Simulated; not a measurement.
# interstitial O in Si: molecular dynamics, part 2 of 4

The plan is to see whether the interstitial stays in its void or moves on. The start is relaxed first. Runs: 140 steps of 1 fs under a Nosé-Hoover thermostat at 1500 K; 70 steps of 1 fs under a Langevin thermostat at 2100 K. The host cell (diamond) has 16 atoms; the extra atom is the last.

DFT PBE, plane waves, PAW, scalar-relativistic, collinear spin. The steps go on from the part before.

## Step 3: More of the same log: start relaxed

The log, continued:

```text
the starting moments were not kept: the SCF closed with an absolute magnetisation of 4.9e-6 μB, where they sum to 1 μB in size (1 site). That is at most 0.1 of that sum. Measured as dr2_m measures the in/out step, that magnetisation stands 7.7e-13 eV from none, at or under the dr2_threshold of 1.0e-7 eV: it is no larger than a step whose dr2_m would equal this threshold.
relax step   8: F+E_penalty+E_count = -10736.63098870 eV  Δ(F+E_penalty+E_count) = +1.857e-2 eV  max|allowed force component| = 3.915e-1 eV/Å  Δτ_max = 0.1959 Å  (9 SCF iters, rejected (line search))
preconditioner: auto → Resta (q_TF=auto, 2.118 Å⁻¹)  ε∞=5.5  [insulator: Δε(μ)=0.156 eV  Ē_g=8.075 eV  σ=0.050 eV  W_gap=0.65  n_scr=58 (ndim 8)  ℏωp=17.1 eV  f_vac=0.000  D(μ)=2.12/eV (n_scr^D=8)  ε∞_Penn≈5.5]
spin=Collinear: Resta preconditioning applied to the charge; magnetization (m = ρ↑ − ρ↓) channel mixes plain (no charge-response kernel on spin).
the starting moments were not kept: the SCF closed with an absolute magnetisation of 5.7e-6 μB, where they sum to 1 μB in size (1 site). That is at most 0.1 of that sum. Measured as dr2_m measures the in/out step, that magnetisation stands 1.1e-12 eV from none, at or under the dr2_threshold of 1.0e-7 eV: it is no larger than a step whose dr2_m would equal this threshold.
relax step   9: F+E_penalty+E_count = -10736.68221148 eV  Δ(F+E_penalty+E_count) = -3.265e-2 eV  max|allowed force component| = 1.444e-1 eV/Å  Δτ_max = 0.0980 Å  (9 SCF iters, accepted)
preconditioner: auto → Kerker (q_TF=auto, 2.118 Å⁻¹)  [metal: Δε(μ)=0.068 eV  Ē_g=8.076 eV  σ=0.050 eV  W_gap=0.32  n_scr=58 (ndim 8)  ℏωp=17.1 eV  f_vac=0.000  D(μ)=3.08/eV (n_scr^D=14)]
spin=Collinear: Kerker preconditioning applied to the charge; magnetization (m = ρ↑ − ρ↓) channel mixes plain (no charge-response kernel on spin).
the starting moments were not kept: the SCF closed with an absolute magnetisation of 3.9e-5 μB, where they sum to 1 μB in size (1 site). That is at most 0.1 of that sum. Measured as dr2_m measures the in/out step, that magnetisation stands 8.0e-11 eV from none, at or under the dr2_threshold of 8.8e-6 eV: it is no larger than a step whose dr2_m would equal this threshold.
relax step  10: F+E_penalty+E_count = -10736.71702576 eV  Δ(F+E_penalty+E_count) = -3.481e-2 eV  max|allowed force component| = 2.853e-1 eV/Å  Δτ_max = 0.1000 Å  (8 SCF iters, dr2 threshold 8.77e-6 eV, accepted)
preconditioner: auto → Kerker (q_TF=auto, 2.118 Å⁻¹)  [metal: Δε(μ)=0.075 eV  Ē_g=8.066 eV  σ=0.050 eV  W_gap=0.35  n_scr=58 (ndim 8)  ℏωp=17.1 eV  f_vac=0.000  D(μ)=2.48/eV (n_scr^D=14)]
spin=Collinear: Kerker preconditioning applied to the charge; magnetization (m = ρ↑ − ρ↓) channel mixes plain (no charge-response kernel on spin).
the starting moments were not kept: the SCF closed with an absolute magnetisation of 7.9e-5 μB, where they sum to 1 μB in size (1 site). That is at most 0.1 of that sum. Measured as dr2_m measures the in/out step, that magnetisation stands 5.1e-10 eV from none, at or under the dr2_threshold of 5.3e-5 eV: it is no larger than a step whose dr2_m would equal this threshold.
relax step  11: F+E_penalty+E_count = -10736.79225226 eV  Δ(F+E_penalty+E_count) = -7.523e-2 eV  max|allowed force component| = 5.789e-1 eV/Å  Δτ_max = 0.1460 Å  (7 SCF iters, dr2 threshold 5.30e-5 eV, accepted)
preconditioner: auto → Resta (q_TF=auto, 2.118 Å⁻¹)  ε∞=5.5  [insulator: Δε(μ)=0.306 eV  Ē_g=8.094 eV  σ=0.050 eV  W_gap=0.91  n_scr=58 (ndim 8)  ℏωp=17.1 eV  f_vac=0.000  D(μ)=0.51/eV (n_scr^D=0)  ε∞_Penn≈5.5]
spin=Collinear: Resta preconditioning applied to the charge; magnetization (m = ρ↑ − ρ↓) channel mixes plain (no charge-response kernel on spin).
the starting moments were not kept: the SCF closed with an absolute magnetisation of 7.5e-5 μB, where they sum to 1 μB in size (1 site). That is at most 0.1 of that sum. Measured as dr2_m measures the in/out step, that magnetisation stands 5.9e-10 eV from none, at or under the dr2_threshold of 1.0e-4 eV: it is no larger than a step whose dr2_m would equal this threshold.
relax step  12: F+E_penalty+E_count = -10736.96997960 eV  Δ(F+E_penalty+E_count) = -1.777e-1 eV  max|allowed force component| = 7.309e-1 eV/Å  Δτ_max = 0.1946 Å  (7 SCF iters, dr2 threshold 1.00e-4 eV, accepted)
preconditioner: auto → Resta (q_TF=auto, 2.118 Å⁻¹)  ε∞=5.4  [insulator: Δε(μ)=0.147 eV  Ē_g=8.140 eV  σ=0.050 eV  W_gap=0.62  n_scr=58 (ndim 8)  ℏωp=17.1 eV  f_vac=0.000  D(μ)=2.25/eV (n_scr^D=8)  ε∞_Penn≈5.4]
spin=Collinear: Resta preconditioning applied to the charge; magnetization (m = ρ↑ − ρ↓) channel mixes plain (no charge-response kernel on spin).
the starting moments were not kept: the SCF closed with an absolute magnetisation of 1.7e-4 μB, where they sum to 1 μB in size (1 site). That is at most 0.1 of that sum. Measured as dr2_m measures the in/out step, that magnetisation stands 1.9e-9 eV from none, at or under the dr2_threshold of 1.0e-4 eV: it is no larger than a step whose dr2_m would equal this threshold.
relax step  13: F+E_penalty+E_count = -10737.08049518 eV  Δ(F+E_penalty+E_count) = -1.105e-1 eV  max|allowed force component| = 1.034e0 eV/Å  Δτ_max = 0.1994 Å  (7 SCF iters, dr2 threshold 1.00e-4 eV, accepted)
preconditioner: auto → Kerker (q_TF=auto, 2.118 Å⁻¹)  [metal: Δε(μ)=0.105 eV  Ē_g=8.148 eV  σ=0.050 eV  W_gap=0.48  n_scr=58 (ndim 8)  ℏωp=17.1 eV  f_vac=0.000  D(μ)=3.10/eV (n_scr^D=14)]
spin=Collinear: Kerker preconditioning applied to the charge; magnetization (m = ρ↑ − ρ↓) channel mixes plain (no charge-response kernel on spin).
the starting moments were not kept: the SCF closed with an absolute magnetisation of 2.5e-4 μB, where they sum to 1 μB in size (1 site). That is at most 0.1 of that sum. Measured as dr2_m measures the in/out step, that magnetisation stands 2.7e-9 eV from none, at or under the dr2_threshold of 1.0e-4 eV: it is no larger than a step whose dr2_m would equal this threshold.
relax step  14: F+E_penalty+E_count = -10737.27672863 eV  Δ(F+E_penalty+E_count) = -1.962e-1 eV  max|allowed force component| = 5.807e-1 eV/Å  Δτ_max = 0.1929 Å  (6 SCF iters, dr2 threshold 1.00e-4 eV, accepted)
preconditioner: auto → Resta (q_TF=auto, 2.118 Å⁻¹)  ε∞=5.4  [insulator: Δε(μ)=0.238 eV  Ē_g=8.149 eV  σ=0.050 eV  W_gap=0.83  n_scr=58 (ndim 8)  ℏωp=17.1 eV  f_vac=0.000  D(μ)=0.82/eV (n_scr^D=0)  ε∞_Penn≈5.4]
spin=Collinear: Resta preconditioning applied to the charge; magnetization (m = ρ↑ − ρ↓) channel mixes plain (no charge-response kernel on spin).
the starting moments were not kept: the SCF closed with an absolute magnetisation of 1.2e-4 μB, where they sum to 1 μB in size (1 site). That is at most 0.1 of that sum. Measured as dr2_m measures the in/out step, that magnetisation stands 1.2e-9 eV from none, at or under the dr2_threshold of 1.0e-4 eV: it is no larger than a step whose dr2_m would equal this threshold.
relax step  15: F+E_penalty+E_count = -10737.52231594 eV  Δ(F+E_penalty+E_count) = -2.456e-1 eV  max|allowed force component| = 1.214e0 eV/Å  Δτ_max = 0.2000 Å  (7 SCF iters, dr2 threshold 1.00e-4 eV, accepted)
preconditioner: auto → Resta (q_TF=auto, 2.118 Å⁻¹)  ε∞=5.4  [insulator: Δε(μ)=0.424 eV  Ē_g=8.160 eV  σ=0.050 eV  W_gap=0.97  n_scr=58 (ndim 8)  ℏωp=17.1 eV  f_vac=0.000  D(μ)=0.14/eV (n_scr^D=0)  ε∞_Penn≈5.4]
spin=Collinear: Resta preconditioning applied to the charge; magnetization (m = ρ↑ − ρ↓) channel mixes plain (no charge-response kernel on spin).
the starting moments were not kept: the SCF closed with an absolute magnetisation of 5.1e-5 μB, where they sum to 1 μB in size (1 site). That is at most 0.1 of that sum. Measured as dr2_m measures the in/out step, that magnetisation stands 3.3e-10 eV from none, at or under the dr2_threshold of 1.0e-4 eV: it is no larger than a step whose dr2_m would equal this threshold.
relax step  16: F+E_penalty+E_count = -10738.09441933 eV  Δ(F+E_penalty+E_count) = -5.721e-1 eV  max|allowed force component| = 1.679e0 eV/Å  Δτ_max = 0.1949 Å  (7 SCF iters, dr2 threshold 1.00e-4 eV, accepted)
preconditioner: auto → Resta (q_TF=auto, 2.118 Å⁻¹)  ε∞=5.4  [insulator: Δε(μ)=0.541 eV  Ē_g=8.178 eV  σ=0.050 eV  W_gap=0.99  n_scr=58 (ndim 8)  ℏωp=17.1 eV  f_vac=0.000  D(μ)=0.05/eV (n_scr^D=0)  ε∞_Penn≈5.4]
spin=Collinear: Resta preconditioning applied to the charge; magnetization (m = ρ↑ − ρ↓) channel mixes plain (no charge-response kernel on spin).
the starting moments were not kept: the SCF closed with an absolute magnetisation of 3.0e-5 μB, where they sum to 1 μB in size (1 site). That is at most 0.1 of that sum. Measured as dr2_m measures the in/out step, that magnetisation stands 7.3e-11 eV from none, at or under the dr2_threshold of 1.0e-4 eV: it is no larger than a step whose dr2_m would equal this threshold.
relax step  17: F+E_penalty+E_count = -10738.69238433 eV  Δ(F+E_penalty+E_count) = -5.980e-1 eV  max|allowed force component| = 9.142e-1 eV/Å  Δτ_max = 0.1939 Å  (7 SCF iters, dr2 threshold 1.00e-4 eV, accepted)
preconditioner: auto → Resta (q_TF=auto, 2.118 Å⁻¹)  ε∞=5.4  [insulator: Δε(μ)=0.447 eV  Ē_g=8.126 eV  σ=0.050 eV  W_gap=0.98  n_scr=58 (ndim 8)  ℏωp=17.1 eV  f_vac=0.000  D(μ)=0.16/eV (n_scr^D=0)  ε∞_Penn≈5.4]
spin=Collinear: Resta preconditioning applied to the charge; magnetization (m = ρ↑ − ρ↓) channel mixes plain (no charge-response kernel on spin).
the starting moments were not kept: the SCF closed with an absolute magnetisation of 2.9e-5 μB, where they sum to 1 μB in size (1 site). That is at most 0.1 of that sum. Measured as dr2_m measures the in/out step, that magnetisation stands 7.4e-11 eV from none, at or under the dr2_threshold of 1.0e-4 eV: it is no larger than a step whose dr2_m would equal this threshold.
relax step  18: F+E_penalty+E_count = -10738.70178513 eV  Δ(F+E_penalty+E_count) = -9.401e-3 eV  max|allowed force component| = 1.465e0 eV/Å  Δτ_max = 0.1924 Å  (7 SCF iters, dr2 threshold 1.00e-4 eV, accepted)
preconditioner: auto → Resta (q_TF=auto, 2.118 Å⁻¹)  ε∞=5.4  [insulator: Δε(μ)=0.498 eV  Ē_g=8.165 eV  σ=0.050 eV  W_gap=0.99  n_scr=58 (ndim 8)  ℏωp=17.1 eV  f_vac=0.000  D(μ)=0.08/eV (n_scr^D=0)  ε∞_Penn≈5.4]
spin=Collinear: Resta preconditioning applied to the charge; magnetization (m = ρ↑ − ρ↓) channel mixes plain (no charge-response kernel on spin).
the starting moments were not kept: the SCF closed with an absolute magnetisation of 1.6e-4 μB, where they sum to 1 μB in size (1 site). That is at most 0.1 of that sum. Measured as dr2_m measures the in/out step, that magnetisation stands 1.2e-9 eV from none, at or under the dr2_threshold of 1.0e-4 eV: it is no larger than a step whose dr2_m would equal this threshold.
relax step  19: F+E_penalty+E_count = -10738.85470736 eV  Δ(F+E_penalty+E_count) = -1.529e-1 eV  max|allowed force component| = 2.681e-1 eV/Å  Δτ_max = 0.0899 Å  (6 SCF iters, dr2 threshold 1.00e-4 eV, accepted)
preconditioner: auto → Resta (q_TF=auto, 2.118 Å⁻¹)  ε∞=5.4  [insulator: Δε(μ)=0.487 eV  Ē_g=8.196 eV  σ=0.050 eV  W_gap=0.98  n_scr=58 (ndim 8)  ℏωp=17.1 eV  f_vac=0.000  D(μ)=0.11/eV (n_scr^D=0)  ε∞_Penn≈5.4]
spin=Collinear: Resta preconditioning applied to the charge; magnetization (m = ρ↑ − ρ↓) channel mixes plain (no charge-response kernel on spin).
the starting moments were not kept: the SCF closed with an absolute magnetisation of 3.2e-6 μB, where they sum to 1 μB in size (1 site). That is at most 0.1 of that sum. Measured as dr2_m measures the in/out step, that magnetisation stands 1.3e-12 eV from none, at or under the dr2_threshold of 1.0e-7 eV: it is no larger than a step whose dr2_m would equal this threshold.
relax step  20: F+E_penalty+E_count = -10738.84195339 eV  Δ(F+E_penalty+E_count) = +1.275e-2 eV  max|allowed force component| = 5.432e-1 eV/Å  Δτ_max = 0.1140 Å  (8 SCF iters, rejected (line search))
preconditioner: auto → Resta (q_TF=auto, 2.118 Å⁻¹)  ε∞=5.4  [insulator: Δε(μ)=0.491 eV  Ē_g=8.162 eV  σ=0.050 eV  W_gap=0.99  n_scr=58 (ndim 8)  ℏωp=17.1 eV  f_vac=0.000  D(μ)=0.09/eV (n_scr^D=0)  ε∞_Penn≈5.4]
spin=Collinear: Resta preconditioning applied to the charge; magnetization (m = ρ↑ − ρ↓) channel mixes plain (no charge-response kernel on spin).
the starting moments were not kept: the SCF closed with an absolute magnetisation of 8.6e-6 μB, where they sum to 1 μB in size (1 site). That is at most 0.1 of that sum. Measured as dr2_m measures the in/out step, that magnetisation stands 2.8e-12 eV from none, at or under the dr2_threshold of 1.0e-7 eV: it is no larger than a step whose dr2_m would equal this threshold.
relax step  21: F+E_penalty+E_count = -10738.86488596 eV  Δ(F+E_penalty+E_count) = -1.018e-2 eV  max|allowed force component| = 4.395e-2 eV/Å  Δτ_max = 0.0570 Å  (7 SCF iters, accepted)
Magnetization: -0.0000 μB (35.0000 up, 35.0000 down)
Absolute magnetization: 0.0000 μB (∫|ρ↑−ρ↓|, with the PAW one-centre terms)
Spin contamination: 0.0000 ħ² per cell (⟨S²⟩ above its minimum at these occupations)
Per-site moments (μB) at R_I (Å): [(1.500606099911326e-7, 0.9632897530173246), (-1.0396235670378446e-7, 0.6851396478508068), (-3.5849711689037854e-8, 0.9542948386725607), (-8.511032580089173e-9, 0.9673104901286517), (-1.6314527854236705e-7, 0.6890215049311709), (1.0989670030300164e-7, 0.9564792905722597), (-3.0520969785464543e-8, 0.9694197156864114), (-2.3388727778833114e-8, 0.9558550394770817), (-2.827151731020917e-9, 0.9552273005149189), (4.4440131680033796e-8, 0.9690747994755278), (1.0865738219472416e-8, 0.9686717743835324), (3.817976094988981e-9, 0.9686726036843102), (-1.0725928059741985e-8, 0.9696848622534303), (2.9271307396229817e-8, 0.9586600649536131), (1.5409357595817336e-9, 0.9662710254902839), (-3.449207333836899e-8, 0.9682261637288131), (-3.2639981225903937e-7, 0.6851396478508068)]
Free energy (F): -10738.864886 eV
[...]
Harris-Foulkes:  -10738.864886 eV  (|F-HF|=3.99e-9)
Internal energy: -10738.863476 eV  (E = F + TS)
E sigma→0 (E₀):  -10738.864181 eV
Entropy (-TS):   -0.001410 eV (-0.083 meV/atom)
Fermi energy:    6.606985 eV
--- Per-component energies (eV) ---
  E_band       = 66.091283
  E_kinetic    = 831.059784
  E_local      = -989.957160  (includes V_loc(G=0)·N_el)
  E_nonlocal   = 417.792873
  E_hartree    = 367.948374
  E_xc         = -976.898978
  E_vxc        = -858.093705  (∫ρ·V_xc dr)
  E_paw        = -8349.536483  (= ΣΔE_a)
  E_vpaw       = -70.608904  (= ΣTr[D̂ρ^β])
  E_aug_tail   = 0.001390  (compensation charges beyond the density's cutoff)
  E_ewald      = -2039.273278
  E_smearing   = -0.001410  (= −TS)
  E_closure    = 0.000000  (closes the sum)
  Σ components = -10738.864886   (vs F -10738.864886, Δ=0.00e0)
--- Forces (eV/Å), atoms counted from 1 ---
  atom   1  Si     0.00861078     0.00243094     0.02776160
  atom   2  Si    -0.02746223    -0.03849670    -0.01031367
  atom   3  Si    -0.01286046     0.01164303     0.00342299
  atom   4  Si     0.00255779     0.00459048    -0.01175237
  atom   5  Si    -0.02313579    -0.01125635    -0.04394888
  atom   6  Si     0.02075697    -0.01077525     0.00030938
  atom   7  Si     0.00458231    -0.00853278     0.01094824
  atom   8  Si     0.00951583     0.00753964    -0.01655808
  atom   9  Si    -0.00988387    -0.00692110     0.00638107
  atom  10  Si     0.00163735     0.00740623     0.00095393
  atom  11  Si    -0.00188017    -0.00064228    -0.00247527
  atom  12  Si     0.00058344     0.00709877     0.00324953
  atom  13  Si     0.00269696    -0.01208227    -0.00244252
  atom  14  Si    -0.01017741     0.01381070     0.00431367
  atom  15  Si    -0.00264389    -0.00920050    -0.00219491
  atom  16  Si    -0.00645223     0.00731615     0.00328849
  atom  17  O      0.04354770     0.03607875     0.02905233
  max |Σ_I F_I| component: 7.48e-6 eV/Å
--- Relaxed structure (21 steps of the walk, 19 accepted, 0 SCFs on fresh bases) ---
  F+E_penalty+E_count = -10738.86488596 eV   max|allowed force component| = 4.395e-2 eV/Å
  atoms:
    - { symbol: Si, position: [0.006337521448507456, -0.05669340329491934, 0.003704601655039639] }
    - { symbol: Si, position: [0.11796707516807946, 0.08333833506749126, 0.12406326702817118] }
    - { symbol: Si, position: [-0.005900586424340622, 0.01608282886970867, 0.48738088128144424] }
    - { symbol: Si, position: [0.12600703217189135, 0.11423711163072459, 0.6302299357306028] }
    - { symbol: Si, position: [-0.03591618529779056, 0.5523224014882697, -0.02874588487580515] }
    - { symbol: Si, position: [0.1356799793136835, 0.570840133329311, 0.13551288519198634] }
    - { symbol: Si, position: [2.3375943271619626e-5, 0.48977814104735784, 0.508440134188203] }
    - { symbol: Si, position: [0.12367360454439724, 0.6464623577718025, 0.6039828033447467] }
    - { symbol: Si, position: [0.4767038076493087, 0.04484975018027976, -0.021583819771857915] }
    - { symbol: Si, position: [0.6319165720022228, 0.12296442551351078, 0.11647733200472649] }
    - { symbol: Si, position: [0.5002729088367074, 0.0024912237564433948, 0.4912965134043287] }
    - { symbol: Si, position: [0.6184160421159877, 0.14574609218613516, 0.6038912814120182] }
    - { symbol: Si, position: [0.5070758784735351, 0.49866373133075037, -0.004130292339662112] }
    - { symbol: Si, position: [0.5935479359511338, 0.6742915214151477, 0.10915698849097122] }
    - { symbol: Si, position: [0.4972585369721962, 0.5210362769132997, 0.4824423192441596] }
    - { symbol: Si, position: [0.6255384710373847, 0.6280166092819114, 0.6210165448491398] }
    - { symbol: O, position: [0.9568124300938252, 0.31855506351277696, 1.0180247091617876] }
```

Run time: 5.4 min. Hardware: 1 thread of Arm Neoverse V2, shared host; peak memory 0.66 GiB.

The steps of the relaxation:

```
step  energy from step 1 (eV/cell)  largest force component (eV/Å)
   1                        0.0000                          0.3888
   2                       -0.0746                          0.2976
   3                       -0.2849                          1.0492
   4                       -0.7313                          0.8618
   5                       -1.0511                          0.6869
   6                       -1.1567                          0.2760
   7                       -1.2392                          0.1790
  8x                       -1.2207                          0.3915
   9                       -1.2719                          0.1444
  10                       -1.3067                          0.2853
  11                       -1.3819                          0.5789
  12                       -1.5597                          0.7309
  13                       -1.6702                          1.0341
  14                       -1.8664                          0.5807
  15                       -2.1120                          1.2136
  16                       -2.6841                          1.6791
  17                       -3.2821                          0.9142
  18                       -3.2915                          1.4648
  19                       -3.4444                          0.2681
 20x                       -3.4316                          0.5432
  21                       -3.4546                          0.0439
```

Step 1 is the start. 2 steps were tried and not accepted (8, 20; marked x where the table lists them).

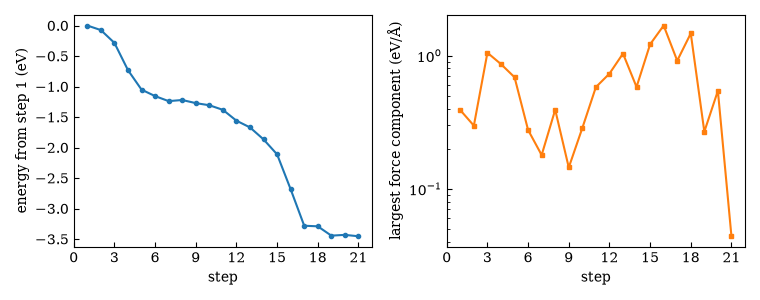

Energy and largest force along the relaxation.

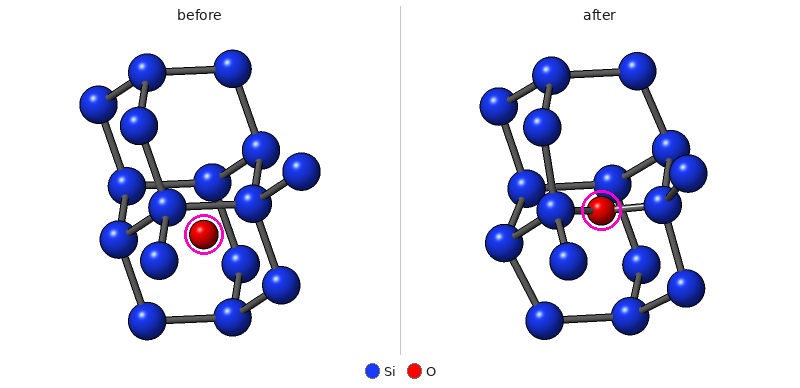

The structure before (left) and after (right), drawn at the same scale. Each atom of the cell is drawn once, at one copy chosen for all pictures, so bonds across the cell's faces may be missing.

The atom that moved most is O17, by 1.28 Å.

## Step 4: Run 1

140 steps of 1 fs under a Nosé-Hoover thermostat at 1500 K, from the relaxed start.

Contents of input.yaml:

```yaml
crystal:
  lattice:
    - [0.0, 5.43, 5.43]
    - [5.43, 0.0, 5.43]
    - [5.43, 5.43, 0.0]
  atoms:
    - { symbol: Si, position: [0.00633752, -0.0566934, 0.0037046] }
    - { symbol: Si, position: [0.11796708, 0.08333834, 0.12406327] }
    - { symbol: Si, position: [-0.00590059, 0.01608283, 0.48738088] }
    - { symbol: Si, position: [0.12600703, 0.11423711, 0.63022994] }
    - { symbol: Si, position: [-0.03591619, 0.5523224, -0.02874588] }
    - { symbol: Si, position: [0.13567998, 0.57084013, 0.13551289] }
    - { symbol: Si, position: [2.338e-05, 0.48977814, 0.50844013] }
    - { symbol: Si, position: [0.1236736, 0.64646236, 0.6039828] }
    - { symbol: Si, position: [0.47670381, 0.04484975, -0.02158382] }
    - { symbol: Si, position: [0.63191657, 0.12296443, 0.11647733] }
    - { symbol: Si, position: [0.50027291, 0.00249122, 0.49129651] }
    - { symbol: Si, position: [0.61841604, 0.14574609, 0.60389128] }
    - { symbol: Si, position: [0.50707588, 0.49866373, -0.00413029] }
    - { symbol: Si, position: [0.59354794, 0.67429152, 0.10915699] }
    - { symbol: Si, position: [0.49725854, 0.52103628, 0.48244232] }
    - { symbol: Si, position: [0.62553847, 0.62801661, 0.62101654] }
    - { symbol: O, position: [0.95681243, 0.31855506, 1.01802471] }
magnetization:
  spin_polarized: true
basis:
  ecutwfc: 420.0
kpoints:
  mp_grid: { grid: [2, 2, 2] }
hamiltonian:
  xc: pbe
  pseudopotentials: { kind: paw, paw: { folder: soft_1 } }
scf:
  occupations: { method: fermi_dirac, width: 0.05 }
  lower_state_search: "off"
md:
  timestep: 1
  n_steps: 140
  ensemble: nvt_nose_hoover
  temperature: 1500.0
  initial_velocities: maxwell_boltzmann
  seed: 275179
  nose_hoover: { tau: 200.0, chain_length: 3 }
```

Started as:

```sh
dft run input.yaml --threads 1 --pin off --max-ram 3072MiB --backend cpu --events-out ev --progress --plain --runs-dir out
```

Output, shortened:

```text
Warning: md: disabling space-group detection — thermal motion breaks the input geometry's symmetry, so no spatial operation reduces the k-mesh or symmetrises the density; time reversal is kept, so that k and −k are solved as one point where they differ and the mesh holds both, and exact [...]
Warning: RAYON_NUM_THREADS=1 ignored (pool sized by the plan → 1); use --threads N
[...]
Pseudopotentials: kind: paw
Pseudopotential: Si, paw, valence charge 4, recommended cutoff 420 eV (normal), <dir>
Pseudopotential: O, paw, valence charge 6, recommended cutoff 420 eV (normal), <dir>
Functional definition: PBE
[...]
md step     6: t =     6.00 fs  T =  1184.0 K  F+E_penalty+E_count = -10738.20943715 eV  E_kin = 2.448788 eV  conserved = -10735.76074217 eV  (6 SCF iters)
[...]
md step     9: t =     9.00 fs  T =   895.0 K  F+E_penalty+E_count = -10737.61006161 eV  E_kin = 1.850900 eV  conserved = -10735.75952573 eV  (6 SCF iters)
md step    10: t =    10.00 fs  T =   799.2 K  F+E_penalty+E_count = -10737.41151535 eV  E_kin = 1.652872 eV  conserved = -10735.75914622 eV  (6 SCF iters)
md step    11: t =    11.00 fs  T =   708.7 K  F+E_penalty+E_count = -10737.22388426 eV  E_kin = 1.465750 eV  conserved = -10735.75879606 eV  (6 SCF iters)
```

(Part 2 of 4 ends here.)
